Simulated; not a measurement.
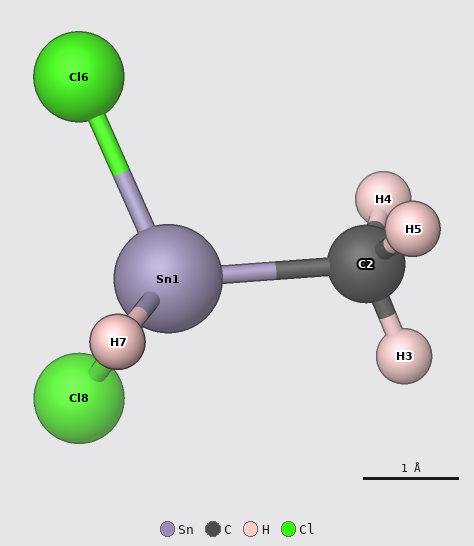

Fig. 1: The starting structure (ball-and-stick view, seen at a tilt; atoms are numbered from 1 in the order of the input). Sticks mark near contacts. Bond lengths as drawn: Cl–Sn 2.35 Å, C–H 1.09 Å, C–Sn 2.14 Å and H–Sn 1.70 Å.

## Molecular dynamics, with input and output: CH₄Cl₂Sn (part 1 of 2)

CH₄Cl₂Sn, computed with RHF/def2-SVP.

It belongs to a series of runs on one base structure; here: dynamics from the start. Figures and captions count atoms from 1; the log counts them from 0 in places.

**Input**
```yaml
crystal:
  periodic: [false, false, false]
  atoms:
    - { symbol: Sn, position_ang: [-0.034324, 0.059805, 0.03002] }
    - { symbol: C, position_ang: [0.005817, -0.010006, 2.164522] }
    - { symbol: H, position_ang: [-0.972294, -0.309313, 2.538738] }
    - { symbol: H, position_ang: [0.753092, -0.732498, 2.48707] }
    - { symbol: H, position_ang: [0.258689, 0.972249, 2.561952] }
    - { symbol: Cl, position_ang: [2.177792, -0.001448, -0.765886] }
    - { symbol: H, position_ang: [-0.800275, 1.371062, -0.725138] }
    - { symbol: Cl, position_ang: [-1.070496, -1.896651, -0.764179] }
basis:
  gaussian: { orbitals: def2-SVP }
hamiltonian:
  xc: hf
md:
  timestep: 1.0
  n_steps: 100
  ensemble: nvt_langevin
  temperature: 400.0
  initial_velocities: maxwell_boltzmann
  seed: 186896
  friction: 0.05
```

Hardware: 1 thread of Arm Neoverse V1, 24 GiB of memory available, shared host.

Run as:
```bash
dft run input.yaml --threads 1 --pin off --max-ram 2048MiB --backend cpu --events-out ev --progress --plain --runs-dir out
```

**Log**
```
Engine: dft, aarch64-unknown-linux-gnu
Functional definition: HF
  exchange = exact_x
  correlation = 0
1087 factors; integrals over basis functions are off by at most 3.2e-4 eV
mean field evaluation 1: about -31898.1440 eV, gradient 2.6e1 eV
mean field evaluation 2: about -31898.2385 eV, gradient 2.6e1 eV
mean field evaluation 4: about -31900.2940 eV, gradient 2.0e0 eV
mean field evaluation 8: about -31900.3171 eV, gradient 1.0e-1 eV
mean field -31900.31713896 eV, -1172.3150320451 hartree, gradient 4.4e-5 eV, S^2 0.000000; 0 other end points of the search recorded, 0 dependent functions left out
the calculation of the forces begins
reference -31900.31713896 eV, -1172.3150320451 hartree; 33, 33 occupied and 63, 63 virtual orbitals, 1087 factors
md step     0: t =     0.00 fs  T =   350.0 K  F+E_penalty+E_count = -31900.31713896 eV  E_kin = 0.361928 eV  (34 SCF iters)
these checks for a lower state are left out or cut short: starts, cluster_reference, orbital_swaps, neighbouring_geometries, increment
1087 factors; integrals over basis functions are off by at most 3.1e-4 eV
mean field evaluation 16: about -31900.3115 eV, gradient 6.3e-4 eV
mean field -31900.31151293 eV, -1172.3148252924 hartree, gradient 7.3e-5 eV, S^2 0.000000; 0 other end points of the search recorded, 0 dependent functions left out
the calculation of the forces begins
reference -31900.31151293 eV, -1172.3148252924 hartree; 33, 33 occupied and 63, 63 virtual orbitals, 1087 factors
md step     1: t =     1.00 fs  T =   319.2 K  F+E_penalty+E_count = -31900.31151293 eV  E_kin = 0.330048 eV  (33 SCF iters)
[... from here on the SCF iterations and repeated set-up lines of each step are left out, up to the last step ...]
md step     2: t =     2.00 fs  T =   327.6 K  F+E_penalty+E_count = -31900.29992688 eV  E_kin = 0.338733 eV  (33 SCF iters)
md step     3: t =     3.00 fs  T =   280.2 K  F+E_penalty+E_count = -31900.28445717 eV  E_kin = 0.289699 eV  (32 SCF iters)
md step     4: t =     4.00 fs  T =   302.8 K  F+E_penalty+E_count = -31900.25776720 eV  E_kin = 0.313107 eV  (33 SCF iters)
md step     5: t =     5.00 fs  T =   245.8 K  F+E_penalty+E_count = -31900.22855358 eV  E_kin = 0.254220 eV  (34 SCF iters)
md step     6: t =     6.00 fs  T =   261.7 K  F+E_penalty+E_count = -31900.20501207 eV  E_kin = 0.270610 eV  (34 SCF iters)
md step     7: t =     7.00 fs  T =   298.1 K  F+E_penalty+E_count = -31900.18731314 eV  E_kin = 0.308281 eV  (34 SCF iters)
md step     8: t =     8.00 fs  T =   270.6 K  F+E_penalty+E_count = -31900.15971752 eV  E_kin = 0.279835 eV  (33 SCF iters)
md step     9: t =     9.00 fs  T =   280.3 K  F+E_penalty+E_count = -31900.11886542 eV  E_kin = 0.289888 eV  (34 SCF iters)
md step    10: t =    10.00 fs  T =   218.3 K  F+E_penalty+E_count = -31900.08193333 eV  E_kin = 0.225696 eV  (33 SCF iters)
md step    11: t =    11.00 fs  T =   268.6 K  F+E_penalty+E_count = -31900.09130657 eV  E_kin = 0.277759 eV  (33 SCF iters)
md step    12: t =    12.00 fs  T =   279.4 K  F+E_penalty+E_count = -31900.12895040 eV  E_kin = 0.288945 eV  (32 SCF iters)
md step    13: t =    13.00 fs  T =   347.8 K  F+E_penalty+E_count = -31900.13538143 eV  E_kin = 0.359701 eV  (32 SCF iters)
md step    14: t =    14.00 fs  T =   251.9 K  F+E_penalty+E_count = -31900.11058980 eV  E_kin = 0.260477 eV  (32 SCF iters)
md step    15: t =    15.00 fs  T =   202.4 K  F+E_penalty+E_count = -31900.10517308 eV  E_kin = 0.209332 eV  (32 SCF iters)
md step    16: t =    16.00 fs  T =   267.7 K  F+E_penalty+E_count = -31900.12909134 eV  E_kin = 0.276776 eV  (32 SCF iters)
md step    17: t =    17.00 fs  T =   276.5 K  F+E_penalty+E_count = -31900.16126638 eV  E_kin = 0.285970 eV  (33 SCF iters)
md step    18: t =    18.00 fs  T =   237.5 K  F+E_penalty+E_count = -31900.14398085 eV  E_kin = 0.245559 eV  (32 SCF iters)
md step    19: t =    19.00 fs  T =   179.1 K  F+E_penalty+E_count = -31900.08040877 eV  E_kin = 0.185243 eV  (32 SCF iters)
md step    20: t =    20.00 fs  T =   182.0 K  F+E_penalty+E_count = -31900.06254172 eV  E_kin = 0.188250 eV  (36 SCF iters)
md step    21: t =    21.00 fs  T =   337.1 K  F+E_penalty+E_count = -31900.13374616 eV  E_kin = 0.348634 eV  (32 SCF iters)
md step    22: t =    22.00 fs  T =   328.1 K  F+E_penalty+E_count = -31900.18160530 eV  E_kin = 0.339330 eV  (32 SCF iters)
md step    23: t =    23.00 fs  T =   222.1 K  F+E_penalty+E_count = -31900.16062199 eV  E_kin = 0.229681 eV  (33 SCF iters)
md step    24: t =    24.00 fs  T =   250.3 K  F+E_penalty+E_count = -31900.13009367 eV  E_kin = 0.258873 eV  (33 SCF iters)
md step    25: t =    25.00 fs  T =   263.1 K  F+E_penalty+E_count = -31900.12583694 eV  E_kin = 0.272053 eV  (33 SCF iters)
md step    26: t =    26.00 fs  T =   277.8 K  F+E_penalty+E_count = -31900.14256291 eV  E_kin = 0.287307 eV  (32 SCF iters)
md step    27: t =    27.00 fs  T =   307.5 K  F+E_penalty+E_count = -31900.14646920 eV  E_kin = 0.317969 eV  (32 SCF iters)
md step    28: t =    28.00 fs  T =   268.4 K  F+E_penalty+E_count = -31900.12840672 eV  E_kin = 0.277567 eV  (31 SCF iters)
md step    29: t =    29.00 fs  T =   278.7 K  F+E_penalty+E_count = -31900.09513352 eV  E_kin = 0.288190 eV  (32 SCF iters)
md step    30: t =    30.00 fs  T =   356.2 K  F+E_penalty+E_count = -31900.09211257 eV  E_kin = 0.368335 eV  (32 SCF iters)
md step    31: t =    31.00 fs  T =   495.2 K  F+E_penalty+E_count = -31900.15453759 eV  E_kin = 0.512107 eV  (32 SCF iters)
md step    32: t =    32.00 fs  T =   468.1 K  F+E_penalty+E_count = -31900.18884792 eV  E_kin = 0.484019 eV  (32 SCF iters)
md step    33: t =    33.00 fs  T =   466.5 K  F+E_penalty+E_count = -31900.15384673 eV  E_kin = 0.482428 eV  (32 SCF iters)
md step    34: t =    34.00 fs  T =   433.2 K  F+E_penalty+E_count = -31900.10715351 eV  E_kin = 0.447986 eV  (32 SCF iters)
md step    35: t =    35.00 fs  T =   450.0 K  F+E_penalty+E_count = -31900.08882248 eV  E_kin = 0.465386 eV  (32 SCF iters)
md step    36: t =    36.00 fs  T =   416.5 K  F+E_penalty+E_count = -31900.10431070 eV  E_kin = 0.430698 eV  (32 SCF iters)
md step    37: t =    37.00 fs  T =   432.9 K  F+E_penalty+E_count = -31900.12079431 eV  E_kin = 0.447606 eV  (32 SCF iters)
md step    38: t =    38.00 fs  T =   361.3 K  F+E_penalty+E_count = -31900.10759803 eV  E_kin = 0.373595 eV  (32 SCF iters)
md step    39: t =    39.00 fs  T =   329.8 K  F+E_penalty+E_count = -31900.07397249 eV  E_kin = 0.341046 eV  (32 SCF iters)
md step    40: t =    40.00 fs  T =   262.0 K  F+E_penalty+E_count = -31900.04788047 eV  E_kin = 0.270879 eV  (32 SCF iters)
md step    41: t =    41.00 fs  T =   299.3 K  F+E_penalty+E_count = -31900.04940055 eV  E_kin = 0.309450 eV  (32 SCF iters)
md step    42: t =    42.00 fs  T =   380.5 K  F+E_penalty+E_count = -31900.07327953 eV  E_kin = 0.393449 eV  (32 SCF iters)
md step    43: t =    43.00 fs  T =   326.5 K  F+E_penalty+E_count = -31900.08146921 eV  E_kin = 0.337642 eV  (35 SCF iters)
md step    44: t =    44.00 fs  T =   306.8 K  F+E_penalty+E_count = -31900.06351949 eV  E_kin = 0.317297 eV  (32 SCF iters)
md step    45: t =    45.00 fs  T =   349.3 K  F+E_penalty+E_count = -31900.06631122 eV  E_kin = 0.361251 eV  (32 SCF iters)
md step    46: t =    46.00 fs  T =   344.9 K  F+E_penalty+E_count = -31900.09883716 eV  E_kin = 0.356628 eV  (32 SCF iters)
md step    47: t =    47.00 fs  T =   405.2 K  F+E_penalty+E_count = -31900.09399384 eV  E_kin = 0.419055 eV  (32 SCF iters)
md step    48: t =    48.00 fs  T =   357.8 K  F+E_penalty+E_count = -31900.05594072 eV  E_kin = 0.370020 eV  (32 SCF iters)
md step    49: t =    49.00 fs  T =   445.1 K  F+E_penalty+E_count = -31900.06101763 eV  E_kin = 0.460256 eV  (33 SCF iters)
md step    50: t =    50.00 fs  T =   472.9 K  F+E_penalty+E_count = -31900.08862156 eV  E_kin = 0.489010 eV  (32 SCF iters)
md step    51: t =    51.00 fs  T =   371.1 K  F+E_penalty+E_count = -31900.07844749 eV  E_kin = 0.383752 eV  (32 SCF iters)
md step    52: t =    52.00 fs  T =   328.6 K  F+E_penalty+E_count = -31900.04966984 eV  E_kin = 0.339781 eV  (32 SCF iters)
md step    53: t =    53.00 fs  T =   369.9 K  F+E_penalty+E_count = -31900.03942274 eV  E_kin = 0.382554 eV  (32 SCF iters)
md step    54: t =    54.00 fs  T =   462.2 K  F+E_penalty+E_count = -31900.05385444 eV  E_kin = 0.478002 eV  (32 SCF iters)
md step    55: t =    55.00 fs  T =   485.8 K  F+E_penalty+E_count = -31900.08305807 eV  E_kin = 0.502341 eV  (31 SCF iters)
md step    56: t =    56.00 fs  T =   449.3 K  F+E_penalty+E_count = -31900.07495188 eV  E_kin = 0.464607 eV  (32 SCF iters)
md step    57: t =    57.00 fs  T =   338.9 K  F+E_penalty+E_count = -31900.02465203 eV  E_kin = 0.350447 eV  (32 SCF iters)
md step    58: t =    58.00 fs  T =   335.6 K  F+E_penalty+E_count = -31900.02531396 eV  E_kin = 0.347047 eV  (32 SCF iters)
md step    59: t =    59.00 fs  T =   356.7 K  F+E_penalty+E_count = -31900.06402404 eV  E_kin = 0.368855 eV  (32 SCF iters)
md step    60: t =    60.00 fs  T =   359.0 K  F+E_penalty+E_count = -31900.06176205 eV  E_kin = 0.371273 eV  (33 SCF iters)
md step    61: t =    61.00 fs  T =   341.1 K  F+E_penalty+E_count = -31900.03024782 eV  E_kin = 0.352676 eV  (33 SCF iters)
md step    62: t =    62.00 fs  T =   278.6 K  F+E_penalty+E_count = -31900.01518702 eV  E_kin = 0.288047 eV  (34 SCF iters)
md step    63: t =    63.00 fs  T =   334.8 K  F+E_penalty+E_count = -31900.02517975 eV  E_kin = 0.346237 eV  (33 SCF iters)
md step    64: t =    64.00 fs  T =   318.6 K  F+E_penalty+E_count = -31900.02265980 eV  E_kin = 0.329446 eV  (33 SCF iters)
md step    65: t =    65.00 fs  T =   378.3 K  F+E_penalty+E_count = -31899.99252935 eV  E_kin = 0.391235 eV  (36 SCF iters)
md step    66: t =    66.00 fs  T =   366.4 K  F+E_penalty+E_count = -31899.96070346 eV  E_kin = 0.378848 eV  (33 SCF iters)
md step    67: t =    67.00 fs  T =   406.8 K  F+E_penalty+E_count = -31899.98627678 eV  E_kin = 0.420612 eV  (34 SCF iters)
md step    68: t =    68.00 fs  T =   367.5 K  F+E_penalty+E_count = -31900.02579904 eV  E_kin = 0.380042 eV  (34 SCF iters)
md step    69: t =    69.00 fs  T =   404.7 K  F+E_penalty+E_count = -31900.02369885 eV  E_kin = 0.418489 eV  (33 SCF iters)
md step    70: t =    70.00 fs  T =   367.7 K  F+E_penalty+E_count = -31899.99437801 eV  E_kin = 0.380194 eV  (33 SCF iters)
md step    71: t =    71.00 fs  T =   326.1 K  F+E_penalty+E_count = -31899.98627152 eV  E_kin = 0.337198 eV  (34 SCF iters)
md step    72: t =    72.00 fs  T =   361.5 K  F+E_penalty+E_count = -31900.01397957 eV  E_kin = 0.373775 eV  (34 SCF iters)
md step    73: t =    73.00 fs  T =   358.8 K  F+E_penalty+E_count = -31900.05153018 eV  E_kin = 0.371047 eV  (33 SCF iters)
md step    74: t =    74.00 fs  T =   311.2 K  F+E_penalty+E_count = -31900.05376761 eV  E_kin = 0.321845 eV  (33 SCF iters)
md step    75: t =    75.00 fs  T =   289.1 K  F+E_penalty+E_count = -31900.03641128 eV  E_kin = 0.298995 eV  (33 SCF iters)
md step    76: t =    76.00 fs  T =   213.2 K  F+E_penalty+E_count = -31900.03959939 eV  E_kin = 0.220455 eV  (34 SCF iters)
md step    77: t =    77.00 fs  T =   239.6 K  F+E_penalty+E_count = -31900.06806425 eV  E_kin = 0.247815 eV  (33 SCF iters)
md step    78: t =    78.00 fs  T =   251.7 K  F+E_penalty+E_count = -31900.08396822 eV  E_kin = 0.260270 eV  (33 SCF iters)
md step    79: t =    79.00 fs  T =   262.6 K  F+E_penalty+E_count = -31900.04820881 eV  E_kin = 0.271588 eV  (34 SCF iters)
md step    80: t =    80.00 fs  T =   177.8 K  F+E_penalty+E_count = -31899.98263494 eV  E_kin = 0.183828 eV  (33 SCF iters)
md step    81: t =    81.00 fs  T =   257.5 K  F+E_penalty+E_count = -31899.98809496 eV  E_kin = 0.266298 eV  (34 SCF iters)
md step    82: t =    82.00 fs  T =   357.3 K  F+E_penalty+E_count = -31900.08735078 eV  E_kin = 0.369452 eV  (33 SCF iters)
md step    83: t =    83.00 fs  T =   446.3 K  F+E_penalty+E_count = -31900.16601388 eV  E_kin = 0.461529 eV  (34 SCF iters)
md step    84: t =    84.00 fs  T =   456.7 K  F+E_penalty+E_count = -31900.15334017 eV  E_kin = 0.472274 eV  (33 SCF iters)
md step    85: t =    85.00 fs  T =   377.1 K  F+E_penalty+E_count = -31900.07799562 eV  E_kin = 0.389920 eV  (33 SCF iters)
md step    86: t =    86.00 fs  T =   302.7 K  F+E_penalty+E_count = -31899.99349937 eV  E_kin = 0.313041 eV  (33 SCF iters)
md step    87: t =    87.00 fs  T =   257.6 K  F+E_penalty+E_count = -31899.95340505 eV  E_kin = 0.266427 eV  (35 SCF iters)
md step    88: t =    88.00 fs  T =   303.9 K  F+E_penalty+E_count = -31899.99228208 eV  E_kin = 0.314303 eV  (33 SCF iters)
md step    89: t =    89.00 fs  T =   411.1 K  F+E_penalty+E_count = -31900.03544969 eV  E_kin = 0.425067 eV  (34 SCF iters)
md step    90: t =    90.00 fs  T =   395.7 K  F+E_penalty+E_count = -31900.00179509 eV  E_kin = 0.409215 eV  (33 SCF iters)
md step    91: t =    91.00 fs  T =   310.6 K  F+E_penalty+E_count = -31899.95817698 eV  E_kin = 0.321211 eV  (34 SCF iters)
md step    92: t =    92.00 fs  T =   366.4 K  F+E_penalty+E_count = -31899.98697072 eV  E_kin = 0.378856 eV  (33 SCF iters)
md step    93: t =    93.00 fs  T =   397.1 K  F+E_penalty+E_count = -31900.04009834 eV  E_kin = 0.410675 eV  (34 SCF iters)
md step    94: t =    94.00 fs  T =   362.0 K  F+E_penalty+E_count = -31900.04896026 eV  E_kin = 0.374337 eV  (33 SCF iters)
md step    95: t =    95.00 fs  T =   351.4 K  F+E_penalty+E_count = -31900.00874394 eV  E_kin = 0.363386 eV  (33 SCF iters)
md step    96: t =    96.00 fs  T =   321.2 K  F+E_penalty+E_count = -31899.99435407 eV  E_kin = 0.332106 eV  (34 SCF iters)
md step    97: t =    97.00 fs  T =   347.8 K  F+E_penalty+E_count = -31900.03599979 eV  E_kin = 0.359677 eV  (34 SCF iters)
md step    98: t =    98.00 fs  T =   349.6 K  F+E_penalty+E_count = -31900.05290663 eV  E_kin = 0.361534 eV  (34 SCF iters)
md step    99: t =    99.00 fs  T =   367.4 K  F+E_penalty+E_count = -31900.01591504 eV  E_kin = 0.379952 eV  (32 SCF iters)
these checks for a lower state are left out or cut short: starts, cluster_reference, orbital_swaps, neighbouring_geometries, increment
1087 factors; integrals over basis functions are off by at most 3.5e-4 eV
mean field evaluation 768: about -31899.9698 eV, gradient 7.2e-5 eV
mean field -31899.96978448 eV, -1172.3022670033 hartree, gradient 7.2e-5 eV, S^2 0.000000; 0 other end points of the search recorded, 0 dependent functions left out
the calculation of the forces begins
reference -31899.96978448 eV, -1172.3022670033 hartree; 33, 33 occupied and 63, 63 virtual orbitals, 1087 factors
1087 factors; integrals over basis functions are off by at most 3.5e-4 eV
mean field -31899.96978448 eV, -1172.3022670033 hartree, gradient 7.2e-5 eV, S^2 0.000000; 1 other end points of the search recorded, 0 dependent functions left out
the calculation of the forces begins
reference -31899.96978448 eV, -1172.3022670033 hartree; 33, 33 occupied and 63, 63 virtual orbitals, 1087 factors
md step   100: t =   100.00 fs  T =   325.1 K  F+E_penalty+E_count = -31899.96978448 eV  E_kin = 0.336225 eV  (36 SCF iters)
```

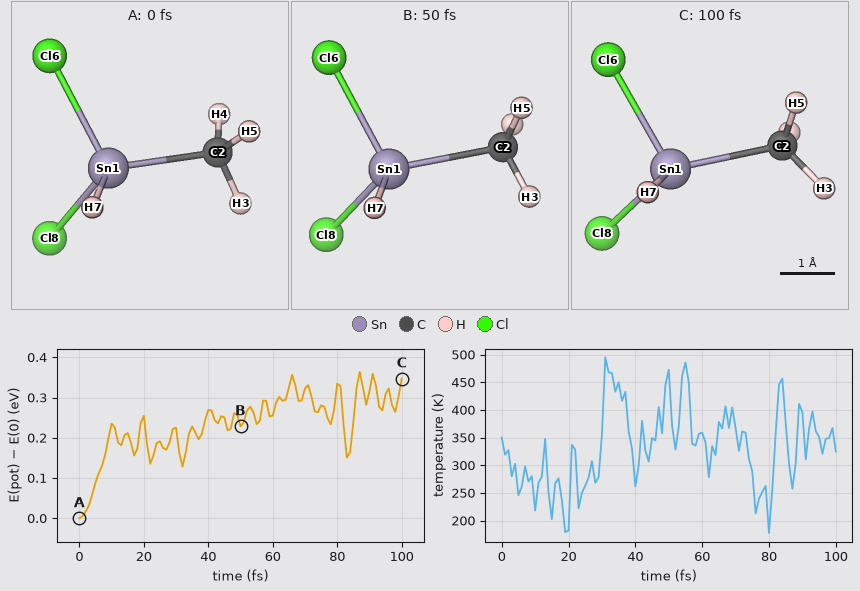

Fig. 2: Frames of the molecular dynamics (ball-and-stick, seen at a tilt) above the curves, on which the letters mark them. The trajectory kept here has 101 frames over 100 fs. The temperature starts at 350 K, ranges from 178 to 495 K and averages 348 K over the second half. The potential energy ends 0.347 eV above its first value. After an unweighted best fit of the last frame on the first, the root-mean-square displacement is 0.33 Å.

```
Total energy: -31899.96978448 eV, -1172.3022670033 hartree
Atom 0 at    -0.049879     0.048295     0.069029 Å, force     0.216120     0.586121    -0.203221 eV/Å
Atom 1 at    -0.024924     0.274345     2.208680 Å, force    -1.789217     2.152416     0.031932 eV/Å
Atom 2 at    -0.939580     0.686876     2.728801 Å, force     0.644130    -0.474434    -1.166912 eV/Å
Atom 3 at     0.142494    -0.653768     2.655428 Å, force     0.853332    -1.573655     0.841090 eV/Å
Atom 4 at     0.742111     1.027371     2.407609 Å, force     0.319450    -0.491961     0.001443 eV/Å
Atom 5 at     2.156218    -0.265431    -0.631798 Å, force     0.594997    -0.201246     0.139201 eV/Å
Atom 6 at    -0.321802     1.449879    -0.851983 Å, force    -0.548731    -0.040626     0.090209 eV/Å
Atom 7 at    -1.058304    -1.820146    -0.925705 Å, force    -0.290080     0.043386     0.266260 eV/Å
Dipole moment:    -0.401803     0.453186     0.669590 e Å
```

Run time: the run behind this (8 atoms in its input) needed 4.5 min (wall time) on one thread of Arm Neoverse V1. The machine was shared, and the program was a development build.
